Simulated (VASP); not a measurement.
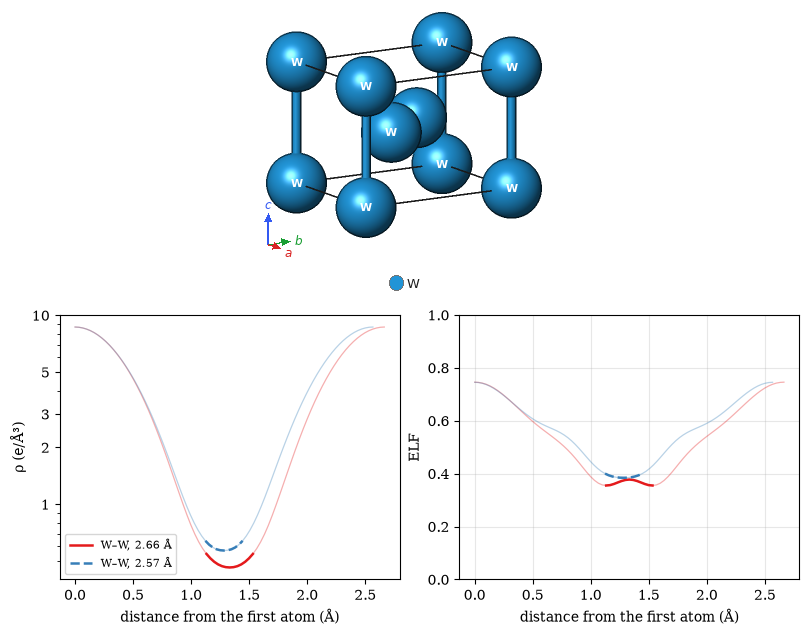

Figure. W. Valence pseudo-density and ELF along straight lines between neighbouring atoms. Thin, pale parts lie inside the atomic spheres. The structure is drawn too.

Space group P6/mmm; a generated structure, not necessarily the stable one; computed pressure about 2 GPa in this cell.

These are results of Kohn-Sham DFT of a periodic cell, LDA, VASP PAW LDA potentials, recommended in VASP 6.6.1, not measurements.

Core electrons are frozen (PAW), and the valence fields are smoothed inside the atomic spheres.

### Compare the contacts.

W–W (2.66 Å): the density is about 0.46 e/Å³ at the midpoint; the ELF is about 0.40 at the midpoint.
W–W (2.57 Å): ρ is about 0.57 e/Å³ halfway; the ELF is about 0.40 at the midpoint.

The LDA single point behind this (3 atoms in its input) took 4.4 min of wall time on one MPI rank of AMD EPYC 7R13 (Zen 3). Launch command: `mpirun -np 1 vasp_std > vasp.out`. The host was shared with other jobs, which can slow a run.
